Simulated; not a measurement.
## Electronic structure of HF···CH3NO in real space

```xyz
8

H    -1.2667    0.3770    0.4931
N     0.0902   -0.2543    0.8758
C     0.8169   -0.2811   -0.1659
H     1.8339   -0.6722   -0.2080
O     0.4088    0.1710   -1.3308
H    -0.5101    0.5078   -1.2269
F    -1.9112    0.7882   -0.1342
H     0.5383   -0.6364    1.6971
```

The product side of a reaction path; geometry: PBE0-D4/def2-TZVP.

The calculation used RKS PBE0-D4/def2-TZVPP.

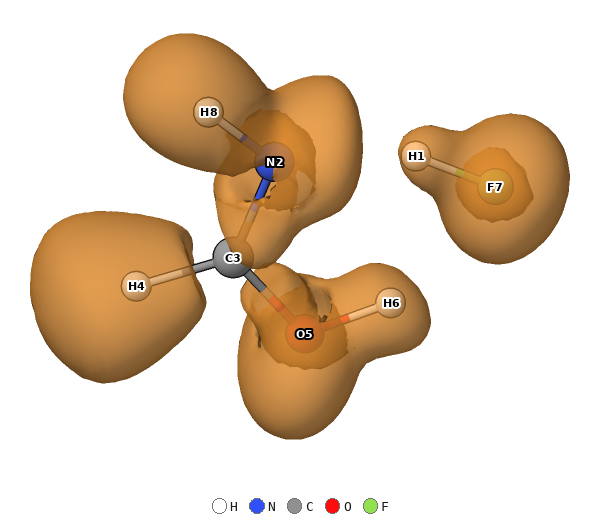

Figure 1. Isosurface of the electron localisation function at 0.75 (orange), seen at a tilt. Core shells and regions of very low density are left out.

Where are the electrons localised?

The surface consists of one region around a hydrogen nucleus, one joined region spread over several atoms (F, H), in which their bonds and any lone pairs are merged, one joined region spread over several atoms (H, N), in which their bonds and any lone pairs are merged and one joined region spread over several atoms (H, O), in which their bonds and any lone pairs are merged.


N2···H1 (1.54 Å): the ELF peaks at about 0.95 between the atoms (a closed-shell contact with the geometry of a hydrogen bond). C–N (1.27 Å): the ELF peaks at about 0.90 between the atoms: a short, multiple covalent bond.

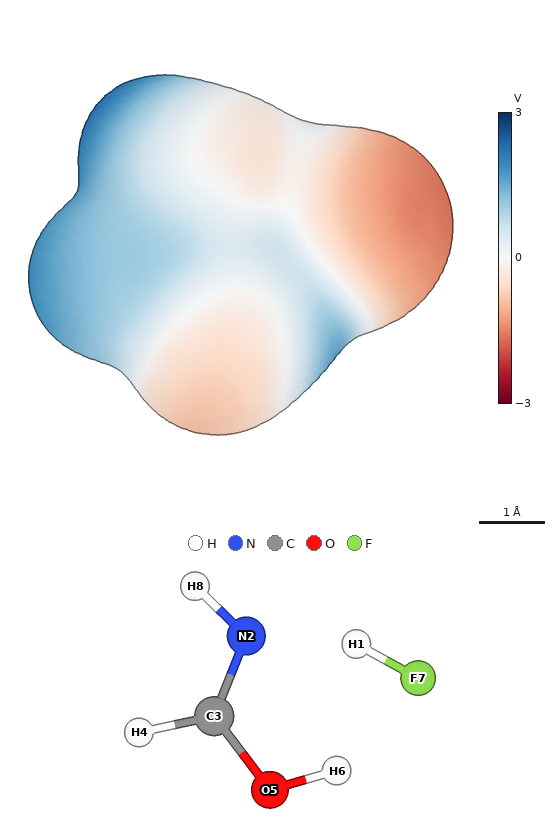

Figure 2. The molecular electrostatic potential painted on the density surface at 0.002 e/bohr³, seen at a tilt; the colour scale runs from red (negative) to blue (positive). The bare structure is drawn below in the same view.

Where is the surface potential most negative and most positive?

The most negative region (about −1.6 V) lies over F7, the most positive (about +2.3 V) over H8.

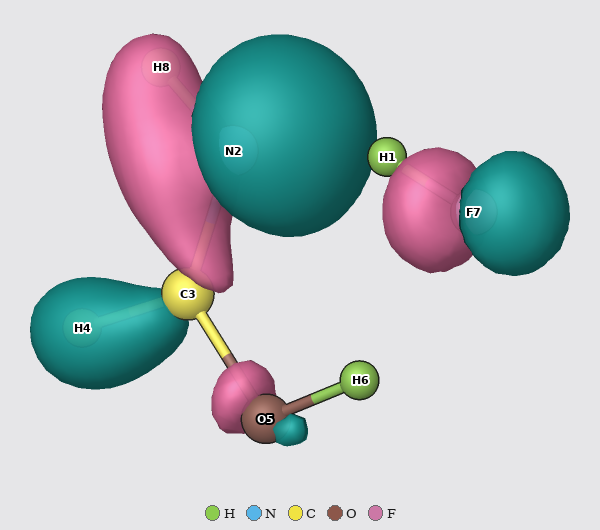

Figure 3. The HOMO−1 at ±0.2 Å⁻³ᐟ² (teal and pink are the two phases), seen at a tilt.

What is the character of this orbital?

By Hirshfeld shares it lies mainly on N2 (about 50 %), F7 (about 20 %), C3 (about 10 %) and H4 (about 5 %); it is symmetric in the molecular plane (an in-plane orbital: σ, lone-pair or in-plane π type); largely a combination of lone pairs on N2 and F7. Its energy is −9.28 eV.

Run time: the PBE0-D4/def2-TZVPP run behind this (8 atoms in its input) needed 2.3 s of wall time on 2 threads (processor not recorded). Launch command: `dft run in.yaml --threads 2 --pin off --events-out ev --progress --plain --max-ram 4352MiB`. The program was a development build.
